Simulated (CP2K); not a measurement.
# Core excitations of trifluoromethylacetaldehyde, part 2 of 2

Wanted: line positions and strengths at the F K edge of trifluoromethylacetaldehyde.

CP2K 2026.2; core excitations of trifluoromethylacetaldehyde by linear-response TDDFT with core-valence separation.

So far. Step 2 (Relaxing the start structure): The optimisation converged. Bond lengths (Å): O1–C2 1.214, C2–C3 1.516, C3–C4 1.511, C4–F5 1.367, C4–F6 1.376, C4–F7 1.374, C–H 1.096 to 1.115. Step 4 (GW2X correction, F K edge): Against PBEh(45%) in aug-cc-pVDZ, the leading line moves by +6.53 eV, to 690.67 eV.

### Step 5. Another functional, F K edge

Level of this step: core excitations by linear-response TDDFT with core-valence separation, all-electron GAPW, PBE (CP2K).

Changed: functional from PBEh(45%) to PBE.

run.inp

```
&GLOBAL
  PROJECT mol
  RUN_TYPE ENERGY
  PRINT_LEVEL LOW
  PREFERRED_DIAG_LIBRARY SCALAPACK
&END GLOBAL
&FORCE_EVAL
  &DFT
    BASIS_SET_FILE_NAME EMSL_BASIS_SETS
    POTENTIAL_FILE_NAME POTENTIAL
    AUTO_BASIS RI_XAS MEDIUM
    CHARGE 0
    &MGRID
      CUTOFF 300
      REL_CUTOFF 50
      NGRIDS 5
    &END MGRID
    &QS
      METHOD GAPW
    &END QS
    &POISSON
      PERIODIC NONE
      PSOLVER WAVELET
    &END POISSON
    &SCF
      SCF_GUESS ATOMIC
      EPS_SCF 1.0E-07
      MAX_SCF 60
    &END SCF
    &XC
      &XC_FUNCTIONAL
        &PBE
        &END PBE
      &END XC_FUNCTIONAL
    &END XC
    &XAS_TDP
      &DONOR_STATES
        DEFINE_EXCITED BY_INDEX
        ATOM_LIST 5
        STATE_TYPES 1s
        N_SEARCH 7
        LOCALIZE
      &END DONOR_STATES
      TAMM_DANCOFF T
      N_EXCITED 30
      GRID F 150 200
      &KERNEL
        RI_REGION 3
        &XC_FUNCTIONAL
          &PBE
          &END PBE
        &END XC_FUNCTIONAL
      &END KERNEL
    &END XAS_TDP
    &LOCALIZE
    &END LOCALIZE
  &END DFT
  &SUBSYS
    &CELL
      ABC 13 13 13
      PERIODIC NONE
    &END CELL
    &TOPOLOGY
      &CENTER_COORDINATES
      &END CENTER_COORDINATES
    &END TOPOLOGY
    &COORD
      O     2.392965    0.171363   -0.576719
      C     1.390436    0.335131    0.088929
      C     0.195617   -0.593815   -0.002792
      C    -1.112455    0.158010   -0.076952
      F    -2.164025   -0.714642   -0.126703
      F    -1.278163    0.967482    1.023282
      F    -1.187157    0.965942   -1.185451
      H     1.308125    1.173446    0.819462
      H     0.296983   -1.252605   -0.872457
      H     0.157676   -1.210311    0.909401
    &END COORD
    &KIND O
      BASIS_SET aug-cc-pVDZ
      POTENTIAL ALL
    &END KIND
    &KIND C
      BASIS_SET aug-cc-pVDZ
      POTENTIAL ALL
    &END KIND
    &KIND F
      BASIS_SET aug-cc-pVDZ
      POTENTIAL ALL
    &END KIND
    &KIND H
      BASIS_SET aug-cc-pVDZ
      POTENTIAL ALL
    &END KIND
  &END SUBSYS
&END FORCE_EVAL
```

On the command line:

```
OMP_NUM_THREADS=2 cp2k.psmp -i run.inp -o run.out
```

Numbers of over 12 decimals in the logs are rounded to 6 here.

The log of the run:

```text
 [... SCF ...]
 Total energy:                                              -490.442835
 [...]
  # Start of calculations for donor state of type 1s for atom   5 of kind F
    The following localized MO(s) have been associated with the donor state(s)
    based on the overlap with the components of a minimal STO basis:
                                             Spin   MO index     overlap(sum)
                                                1          2          0.99693
    The next best overlap for spin 1 is 0.00000 for MO with index    1
    Mulliken population analysis retricted to the associated MO(s) yields:
                                                  Spin  MO index     charge
                                                     1         2      0.997
    Calculations done:
    First singlet XAS excitation energy (eV):                659.364837
  !===========================================================================!
  !     End of TDDFPT driven X-rays absorption spectroscopy calculations      !
  !===========================================================================!
 ENERGY| Total FORCE_EVAL ( QS ) energy [hartree]           -490.442835
```

Wall time 46 s (2 threads of Arm Neoverse V1, shared host); peak memory 1.2 GiB.

For F5 the rule picks another line of the list in the two runs, so no shift is given.

### Step 6. Another basis, F K edge

Changed: basis from aug-cc-pVDZ to 6-31G*.

run.inp

```
&GLOBAL
  PROJECT mol
  RUN_TYPE ENERGY
  PRINT_LEVEL LOW
  PREFERRED_DIAG_LIBRARY SCALAPACK
&END GLOBAL
&FORCE_EVAL
  &DFT
    BASIS_SET_FILE_NAME EMSL_BASIS_SETS
    POTENTIAL_FILE_NAME POTENTIAL
    AUTO_BASIS RI_XAS MEDIUM
    CHARGE 0
    &MGRID
      CUTOFF 300
      REL_CUTOFF 50
      NGRIDS 5
    &END MGRID
    &QS
      METHOD GAPW
    &END QS
    &POISSON
      PERIODIC NONE
      PSOLVER WAVELET
    &END POISSON
    &SCF
      SCF_GUESS ATOMIC
      EPS_SCF 1.0E-07
      MAX_SCF 60
    &END SCF
    &XC
      &XC_FUNCTIONAL
        &HYB_GGA_XC_PBEH
          _BETA 0.45
        &END HYB_GGA_XC_PBEH
      &END XC_FUNCTIONAL
      &HF
        FRACTION 0.45
        &MEMORY
          MAX_MEMORY 4800
        &END MEMORY
      &END HF
    &END XC
    &XAS_TDP
      &DONOR_STATES
        DEFINE_EXCITED BY_INDEX
        ATOM_LIST 5
        STATE_TYPES 1s
        N_SEARCH 7
        LOCALIZE
      &END DONOR_STATES
      TAMM_DANCOFF T
      N_EXCITED 30
      GRID F 150 200
      &KERNEL
        RI_REGION 3
        &XC_FUNCTIONAL
          &HYB_GGA_XC_PBEH
            _BETA 0.45
          &END HYB_GGA_XC_PBEH
        &END XC_FUNCTIONAL
        &EXACT_EXCHANGE
          FRACTION 0.45
        &END EXACT_EXCHANGE
      &END KERNEL
    &END XAS_TDP
    &LOCALIZE
    &END LOCALIZE
  &END DFT
  &SUBSYS
    &CELL
      ABC 13 13 13
      PERIODIC NONE
    &END CELL
    &TOPOLOGY
      &CENTER_COORDINATES
      &END CENTER_COORDINATES
    &END TOPOLOGY
    &COORD
      O     2.392965    0.171363   -0.576719
      C     1.390436    0.335131    0.088929
      C     0.195617   -0.593815   -0.002792
      C    -1.112455    0.158010   -0.076952
      F    -2.164025   -0.714642   -0.126703
      F    -1.278163    0.967482    1.023282
      F    -1.187157    0.965942   -1.185451
      H     1.308125    1.173446    0.819462
      H     0.296983   -1.252605   -0.872457
      H     0.157676   -1.210311    0.909401
    &END COORD
    &KIND O
      BASIS_SET 6-31G*
      POTENTIAL ALL
    &END KIND
    &KIND C
      BASIS_SET 6-31G*
      POTENTIAL ALL
    &END KIND
    &KIND F
      BASIS_SET 6-31G*
      POTENTIAL ALL
    &END KIND
    &KIND H
      BASIS_SET 6-31G*
      POTENTIAL ALL
    &END KIND
  &END SUBSYS
&END FORCE_EVAL
```

The log of the run:

```text
 [... SCF ...]
 Total energy:                                              -490.378955
 [...]
  # Start of calculations for donor state of type 1s for atom   5 of kind F
    The following localized MO(s) have been associated with the donor state(s)
    based on the overlap with the components of a minimal STO basis:
                                             Spin   MO index     overlap(sum)
                                                1          2          0.99882
    The next best overlap for spin 1 is 0.00000 for MO with index    1
    Mulliken population analysis retricted to the associated MO(s) yields:
                                                  Spin  MO index     charge
                                                     1         2      0.999
    Calculations done:
    First singlet XAS excitation energy (eV):                683.992179
  !===========================================================================!
  !     End of TDDFPT driven X-rays absorption spectroscopy calculations      !
  !===========================================================================!
 ENERGY| Total FORCE_EVAL ( QS ) energy [hartree]           -490.378955
```

The job ended after 40 s (2 threads; peak memory 1.2 GiB).

Against PBEh(45%) in aug-cc-pVDZ, the leading line moves by -0.15 eV, to 683.99 eV. The next line of F5 over the strength cut lies 1.06 eV higher, against 0.86.

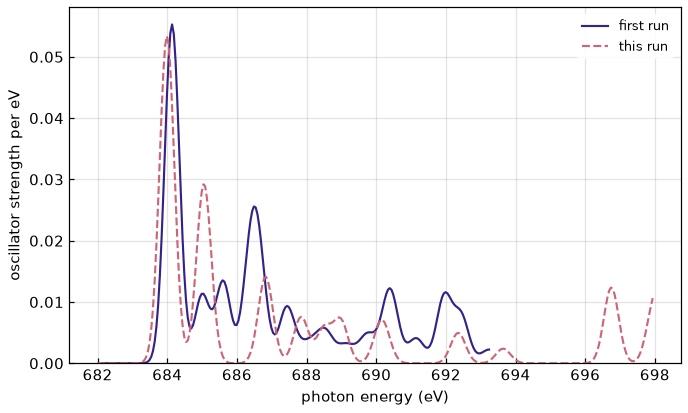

This run beside the first.

### Step 7. The F K edge level by level

```tsv
level	exact exchange (%)	F5 (eV)
PBE	0	664.78*
PBEh(45%)	45	684.14
PBEh(45%) + GW2X	45	690.67
```

Leading lines; a star marks one with a weaker line over the strength cut below it.

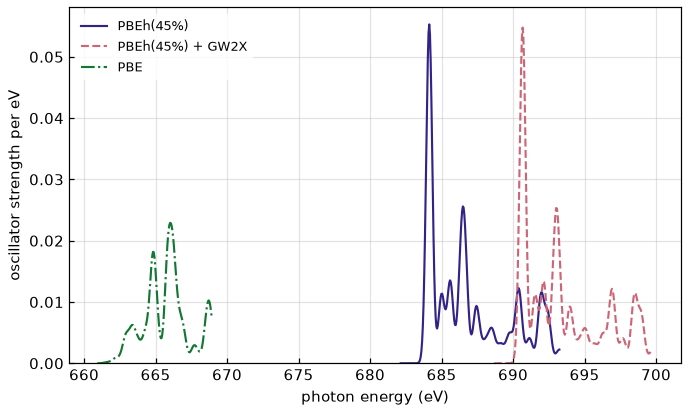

The spectrum at each level.

### Step 8. Results

* F 1s ionisation energy, PBEh(45%) + GW2X: F5 693.82 eV
* F K edge, leading lines, PBEh(45%) + GW2X: F5 690.67 eV

In words: Lines are vertical, at one geometry, with no vibrational structure. GW2X ionisation energies and lines can be off by 1 to 2 eV either way, and a good line position may hide errors that cancel. Atoms with the same bonds but other surroundings in this conformer are left out. These values hold no scalar relativity, about 0.7 eV for F 1s. Rydberg lines, and the discretised continuum above threshold, depend on the basis and the box.

[Banner, clock and machine lines of the logs are left out without a mark of their own.]

[Logs are printed without paths, hosts, clocks, repeated set-up lines and the standing remarks that a program may print on its own settings, such as how far it seeks lower states.]

[Hosts, paths, dates, database ids (printed as entryN), source tags and the programs' standing remarks are cut or masked in the printed files.]
